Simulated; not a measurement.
Nudged elastic band of CH7AsSSi

- system: CH7AsSSi, SMILES [SiH3][AsH]CS
- method: RKS r2SCAN/def2-SVP

One setting was made poor on purpose. It belongs to a series of runs on one base structure; here: band between the two ends. Figures and captions count atoms from 1; the log counts them from 0 in places.

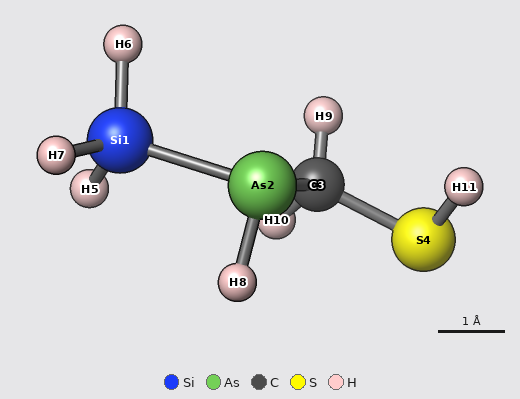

Figure 1. The input geometry (ball-and-stick view, seen at a tilt; atoms are numbered from 1 in the order of the input). Bond lengths as drawn: As–C 2.00 Å, As–H 1.52 Å, As–Si 2.38 Å, C–H 1.10 Å, C–S 1.82 Å, H–S 1.35 Å and H–Si 1.49 to 1.50 Å.

### Input
```yaml
crystal:
  periodic: [false, false, false]
  atoms:
    - { symbol: Si, position_ang: [-0.680883, 1.900807, 0.015125] }
    - { symbol: As, position_ang: [-0.408922, -0.200266, 1.093129] }
    - { symbol: C, position_ang: [0.722396, -1.03664, -0.331105] }
    - { symbol: S, position_ang: [0.8876, -2.837733, -0.127195] }
    - { symbol: H, position_ang: [-1.00973, 1.758011, -1.437694] }
    - { symbol: H, position_ang: [0.59609, 2.667931, 0.140258] }
    - { symbol: H, position_ang: [-1.770835, 2.666091, 0.692044] }
    - { symbol: H, position_ang: [-1.726297, -0.72942, 0.537883] }
    - { symbol: H, position_ang: [1.709421, -0.547651, -0.328151] }
    - { symbol: H, position_ang: [0.276625, -0.894125, -1.326522] }
    - { symbol: H, position_ang: [1.469934, -2.804104, 1.092928] }
basis:
  gaussian: { orbitals: def2-SVP }
hamiltonian:
  xc: r2scan
neb:
  order_check: false
  images: 1
  f_tol: 0.03
  max_iterations: 60
  initial_path: idpp
  climbing: false
  final_atoms:
    - { symbol: Si, position_ang: [-0.83967085, 1.54334143, -0.26381503] }
    - { symbol: As, position_ang: [-0.02633378, 0.14764159, 1.4855351] }
    - { symbol: C, position_ang: [1.21299903, -0.95688476, 0.37309047] }
    - { symbol: S, position_ang: [0.75021165, -1.38323595, -1.33421194] }
    - { symbol: H, position_ang: [-1.73081926, 0.86266764, -1.2462915] }
    - { symbol: H, position_ang: [0.33567904, 2.14669424, -0.95858134] }
    - { symbol: H, position_ang: [-1.61561465, 2.63635896, 0.40005536] }
    - { symbol: H, position_ang: [-1.20343581, -0.81973677, 1.37025224] }
    - { symbol: H, position_ang: [1.45633865, -1.86262315, 0.95115582] }
    - { symbol: H, position_ang: [2.14439059, -0.37630381, 0.27875964] }
    - { symbol: H, position_ang: [-0.41834561, -1.99501842, -1.03524884] }
```

Command:
```bash
dft run input.yaml --threads 2 --pin off --max-ram 3072MiB --backend cpu --events-out ev --progress --plain --runs-dir out
```

### Output
```
Engine: dft, aarch64-unknown-linux-gnu
Functional definition: r2SCAN
  parameter k0 = 0.174
  parameter k1 = 0.065
  parameter a1 = 4.9479
  exchange = r2scan_x(k0 = k0, k1 = k1, a1 = a1)
  correlation = r2scan_c
1328 factors; their error is unknown
mean field evaluation 1: about -80685.2425 eV, gradient 3.8e1 eV
mean field evaluation 2: about -80678.9235 eV, gradient 5.9e1 eV
mean field evaluation 4: about -80688.9152 eV, gradient 1.6e0 eV
mean field evaluation 8: about -80688.9229 eV, gradient 2.3e-2 eV
mean field evaluation 16: about -80688.8276 eV, gradient 6.6e-5 eV
mean field -80688.82762775 eV, -2965.2597224682 hartree, gradient 6.6e-5 eV, S^2 0.000000; 0 other end points of the search recorded, 0 dependent functions left out
the calculation of the forces begins
reference -80688.82763820 eV, -2965.2597228519 hartree; 38, 38 occupied and 79, 79 virtual orbitals, 1328 factors
1328 factors; their error is unknown
mean field evaluation 32: about -80688.8709 eV, gradient 2.8e-4 eV
mean field -80688.87088634 eV, -2965.2613121921 hartree, gradient 1.2e-5 eV, S^2 0.000000; 0 other end points of the search recorded, 0 dependent functions left out
the calculation of the forces begins
reference -80688.87089647 eV, -2965.2613125643 hartree; 38, 38 occupied and 79, 79 virtual orbitals, 1328 factors
NEB end point (image 0): max|allowed force component| = 9.097e-3 eV/Å (the criterion of neb.relax_end_points is 1.000e-2)
NEB end point (image 2): max|allowed force component| = 1.217e-2 eV/Å (the criterion of neb.relax_end_points is 1.000e-2)
1328 factors; their error is unknown
mean field -80688.45946446 eV, -2965.2461927166 hartree, gradient 1.1e-5 eV, S^2 0.000000; 0 other end points of the search recorded, 0 dependent functions left out
the calculation of the forces begins
reference -80688.45947493 eV, -2965.2461931014 hartree; 38, 38 occupied and 79, 79 virtual orbitals, 1328 factors
NEB iter   1: max|band force component| = 1.156e0 eV/Å  barrier→ = 0.3682 eV  barrier← = 0.4114 eV  Δτ_max = 0.1956 Å  (84 SCF iters)
these checks for a lower state are left out or cut short: starts, cluster_reference, orbital_swaps, neighbouring_geometries, increment
1328 factors; their error is unknown
mean field -80688.64641828 eV, -2965.2530631428 hartree, gradient 9.8e-6 eV, S^2 0.000000; 0 other end points of the search recorded, 0 dependent functions left out
the calculation of the forces begins
reference -80688.64642865 eV, -2965.2530635241 hartree; 38, 38 occupied and 79, 79 virtual orbitals, 1328 factors
NEB iter   2: max|band force component| = 7.437e-1 eV/Å  barrier→ = 0.1812 eV  barrier← = 0.2245 eV  Δτ_max = 0.1131 Å  (35 SCF iters)
these checks for a lower state are left out or cut short: starts, cluster_reference, orbital_swaps, neighbouring_geometries, increment
1328 factors; their error is unknown
mean field evaluation 64: about -80688.7236 eV, gradient 1.4e-1 eV
mean field -80688.72361200 eV, -2965.2558999598 hartree, gradient 1.3e-5 eV, S^2 0.000000; 0 other end points of the search recorded, 0 dependent functions left out
the calculation of the forces begins
reference -80688.72362230 eV, -2965.2559003385 hartree; 38, 38 occupied and 79, 79 virtual orbitals, 1328 factors
NEB iter   3: max|band force component| = 4.884e-1 eV/Å  barrier→ = 0.1040 eV  barrier← = 0.1473 eV  Δτ_max = 0.0324 Å  (29 SCF iters)
these checks for a lower state are left out or cut short: starts, cluster_reference, orbital_swaps, neighbouring_geometries, increment
1328 factors; their error is unknown
mean field -80688.73317868 eV, -2965.2562515288 hartree, gradient 1.1e-5 eV, S^2 0.000000; 0 other end points of the search recorded, 0 dependent functions left out
the calculation of the forces begins
reference -80688.73318897 eV, -2965.2562519068 hartree; 38, 38 occupied and 79, 79 virtual orbitals, 1328 factors
NEB iter   4: max|band force component| = 1.538e-1 eV/Å  barrier→ = 0.0944 eV  barrier← = 0.1377 eV  Δτ_max = 0.0164 Å  (30 SCF iters)
these checks for a lower state are left out or cut short: starts, cluster_reference, orbital_swaps, neighbouring_geometries, increment
1328 factors; their error is unknown
mean field -80688.73560844 eV, -2965.2563408208 hartree, gradient 1.1e-5 eV, S^2 0.000000; 0 other end points of the search recorded, 0 dependent functions left out
the calculation of the forces begins
reference -80688.73561872 eV, -2965.2563411987 hartree; 38, 38 occupied and 79, 79 virtual orbitals, 1328 factors
1328 factors; their error is unknown
mean field evaluation 96: about -80688.7356 eV, gradient 4.0e-3 eV
mean field -80688.73560844 eV, -2965.2563408208 hartree, gradient 1.1e-5 eV, S^2 0.000000; 1 other end points of the search recorded, 0 dependent functions left out
the calculation of the forces begins
reference -80688.73561872 eV, -2965.2563411987 hartree; 38, 38 occupied and 79, 79 virtual orbitals, 1328 factors
NEB iter   5: max|band force component| = 2.538e-2 eV/Å  barrier→ = 0.0920 eV  barrier← = 0.1353 eV  Δτ_max = 0.0000 Å  (59 SCF iters)
```

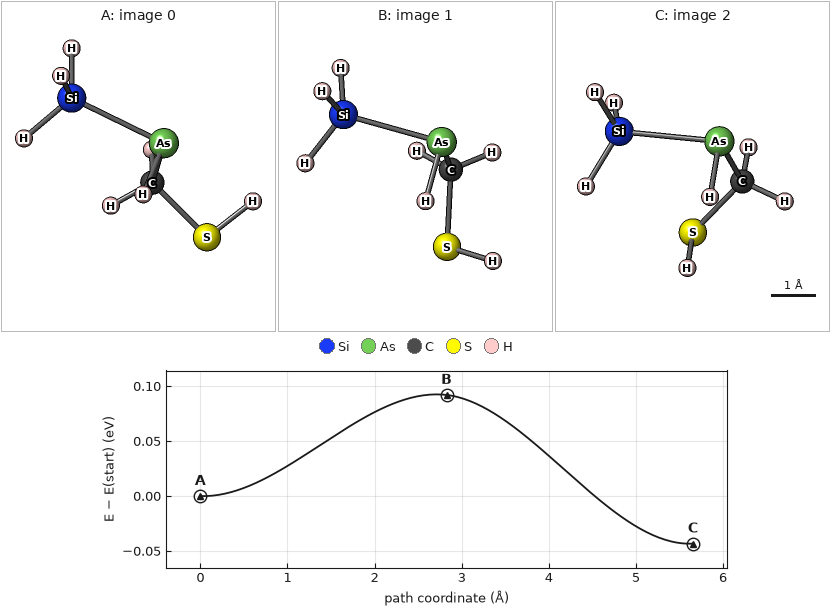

Figure 2. Images of the last band (counted from 0; ball-and-stick, seen at a tilt) above the energy along the path; the line is a cubic interpolation that uses the forces. The highest image is number 1, 0.092 eV above the start and 0.135 eV above the end; the end lies 0.043 eV below the start. The path is 5.65 Å long. The band converged in 5 iterations.

```
Total energy: -80688.73561872 eV, -2965.2563411987 hartree
Atom 0 at    -0.993435     1.689773    -0.138591 Å, force    -0.006418    -0.015128    -0.009035 eV/Å
Atom 1 at    -0.109906     0.046244     1.324959 Å, force     0.017007     0.026726     0.012074 eV/Å
Atom 2 at     1.173242    -0.762092    -0.009930 Å, force    -0.008796    -0.010230     0.009030 eV/Å
Atom 3 at     0.662442    -2.298715    -0.826729 Å, force    -0.013612    -0.015731    -0.005448 eV/Å
Atom 4 at    -1.592792     1.103321    -1.376130 Å, force     0.014586    -0.005272    -0.005982 eV/Å
Atom 5 at     0.141201     2.579497    -0.534038 Å, force     0.000311     0.013805     0.011941 eV/Å
Atom 6 at    -2.022820     2.503659     0.573980 Å, force    -0.013198    -0.006520    -0.003928 eV/Å
Atom 7 at    -1.247452    -0.917851     1.013481 Å, force    -0.011354     0.007724     0.015217 eV/Å
Atom 8 at     2.126048    -0.911792     0.519352 Å, force     0.020344     0.009269    -0.001163 eV/Å
Atom 9 at     1.366387    -0.049450    -0.825797 Å, force     0.009660     0.010510    -0.005096 eV/Å
Atom 10 at     0.562483    -3.039693     0.300142 Å, force    -0.008531    -0.015153    -0.017609 eV/Å
Dipole moment:     0.083024     0.013689     0.101455 e Å
this run last wrote the band of iteration 5 to [file]
```

### The last band as extended XYZ (Å, eV, eV/Å)
```
11
Properties=species:S:1:pos:R:3:forces:R:3 image=0 energy=-80688.82763
Si   -0.6809    1.9008    0.0151    0.0002   0.0053  -0.0031
As   -0.4089   -0.2003    1.0931    0.0043  -0.0032   0.0016
C     0.7224   -1.0366   -0.3311   -0.0052   0.0091   0.0081
S     0.8876   -2.8377   -0.1272   -0.0003   0.0030  -0.0047
H    -1.0097    1.7580   -1.4377    0.0029   0.0011  -0.0005
H     0.5961    2.6679    0.1403   -0.0047  -0.0029  -0.0010
H    -1.7708    2.6661    0.6920    0.0033  -0.0045   0.0005
H    -1.7263   -0.7294    0.5379   -0.0007   0.0002   0.0004
H     1.7094   -0.5477   -0.3282   -0.0061  -0.0043  -0.0017
H     0.2766   -0.8941   -1.3265    0.0056  -0.0047   0.0004
H     1.4699   -2.8041    1.0929    0.0006   0.0009   0.0001
11
Properties=species:S:1:pos:R:3:forces:R:3 image=1 energy=-80688.73561
Si   -0.9934    1.6898   -0.1386   -0.0064  -0.0151  -0.0090
As   -0.1099    0.0462    1.3250    0.0170   0.0267   0.0121
C     1.1732   -0.7621   -0.0099   -0.0088  -0.0102   0.0090
S     0.6624   -2.2987   -0.8267   -0.0136  -0.0157  -0.0054
H    -1.5928    1.1033   -1.3761    0.0146  -0.0053  -0.0060
H     0.1412    2.5795   -0.5340    0.0003   0.0138   0.0119
H    -2.0228    2.5037    0.5740   -0.0132  -0.0065  -0.0039
H    -1.2475   -0.9179    1.0135   -0.0114   0.0077   0.0152
H     2.1260   -0.9118    0.5194    0.0203   0.0093  -0.0012
H     1.3664   -0.0495   -0.8258    0.0097   0.0105  -0.0051
H     0.5625   -3.0397    0.3001   -0.0085  -0.0152  -0.0176
11
Properties=species:S:1:pos:R:3:forces:R:3 image=2 energy=-80688.87089
Si   -1.0626    1.4090   -0.2022   -0.0033  -0.0011  -0.0015
As   -0.0995    0.0378    1.4894    0.0015  -0.0122  -0.0036
C     1.3342   -0.7827    0.3647   -0.0031   0.0032   0.0017
S     1.0013   -1.1561   -1.3847    0.0020  -0.0010  -0.0003
H    -1.8027    0.6688   -1.2638    0.0000   0.0034  -0.0003
H     0.0261    2.2331   -0.8054    0.0006   0.0019   0.0004
H    -2.0221    2.3207    0.4947    0.0006  -0.0007   0.0000
H    -1.1058   -1.0892    1.2618    0.0066   0.0066   0.0009
H     1.6971   -1.6779    0.8945   -0.0025   0.0036   0.0001
H     2.1657   -0.0604    0.3482   -0.0020  -0.0016   0.0004
H    -0.0662   -1.9600   -1.1765   -0.0004  -0.0021   0.0023
```

### Key numbers

- outcome: converged
- highest image above the start: 0.092 eV
- highest image above the end: 0.135 eV
- hardware: 2 threads of Arm Neoverse V2, 24 GiB of memory available, shared host
- wall time: 32 s (CPU time 63 s)
- peak memory: 0.18 GiB

### Notes

A deliberately poor setting: few images. Whether the highest image is a saddle point, and of what order, was not checked.
